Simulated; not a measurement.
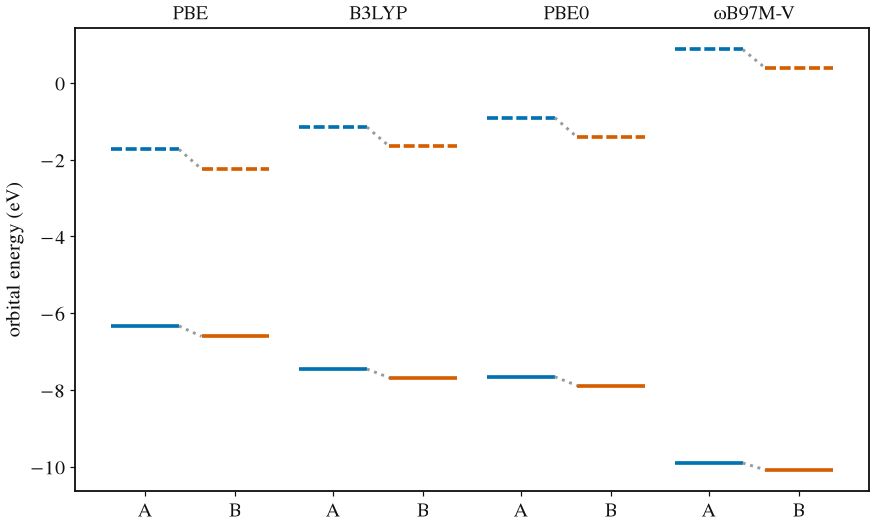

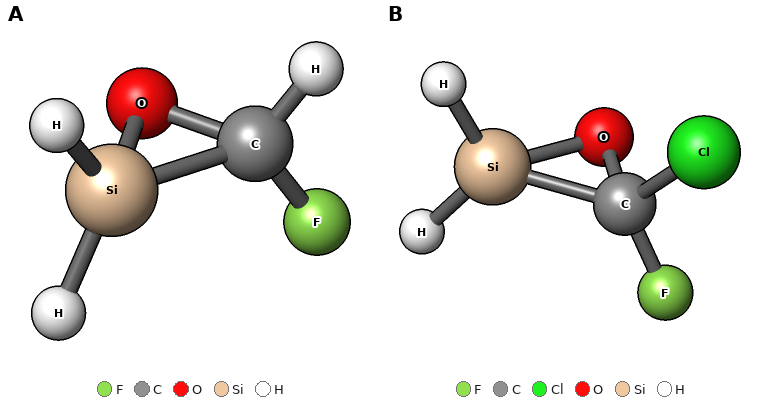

One change: A, CH₃FOSi (SMILES F[C@H]1O[SiH2]1), becomes B, CH₂ClFOSi (SMILES F[C@@]1(Cl)O[SiH2]1). H on C is replaced by Cl. HOMO (solid) and LUMO (dashed) computed in def2-TZVPP at PBE0-D4/def2-TZVP geometries, both minima by their frequencies, gas phase. Empty levels above zero depend strongly on the basis.

### What does the change do to HOMO and LUMO?

PBE: the HOMO falls by 0.27 eV, the LUMO falls by 0.51 eV, and the separation goes from 4.60 to 4.36 eV. B3LYP: the HOMO falls by 0.23 eV, the LUMO falls by 0.50 eV, and the separation goes from 6.30 to 6.03 eV. PBE0: the HOMO falls by 0.23 eV, the LUMO falls by 0.51 eV, and the separation goes from 6.75 to 6.47 eV. ωB97M-V: the HOMO falls by 0.18 eV, the LUMO falls by 0.48 eV, and the separation goes from 10.77 to 10.47 eV.

### Do the functionals agree on the effect?

They agree on the direction for both levels; the HOMO shift lies between −0.27 and −0.18 eV and the LUMO shift between −0.51 and −0.48 eV, while the separations themselves differ by up to 6.2 eV between functionals.
